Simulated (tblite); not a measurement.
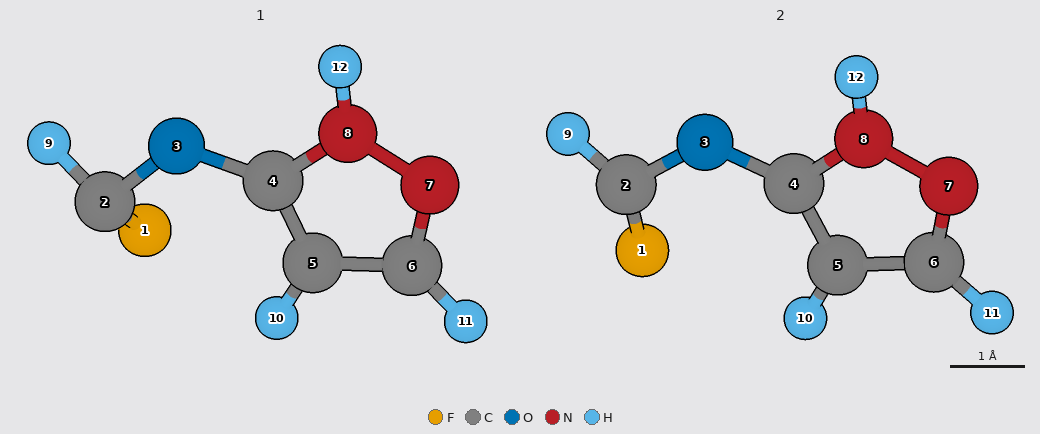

Two geometries of C₄H₄FN₂O (multiplicity 2), drawn at one scale. One is the start of a relaxation, the other its converged end. The picture is a ball-and-stick view, seen at a tilt.

Level of theory: GFN2-xTB geometry optimisation, gas phase in tblite. 

**Which of the two is the end point?**

Structure 2 is the relaxed one. After 66 geometry steps the energy has fallen by 74.8 kJ/mol. The largest move after the best rigid fit is that of F1, 0.47 Å. Largest moves by element: F 0.47 Å, H 0.23 Å, C 0.23 Å, O 0.19 Å, N 0.11 Å. Some distances before and after: C2–O3 1.421 → 1.343 Å, C2–H9 1.144 → 1.080 Å, O3–C4 1.402 → 1.341 Å, N8–H12 1.060 → 1.007 Å. Bond angles that change, for instance: O3–C2–H9 102.1° → 113.7°, F1–C2–H9 103.7° → 113.1°, F1–C2–O3 108.0° → 117.3°. The run took 0.27 s on 1 thread of Arm Neoverse V2 (shared host).
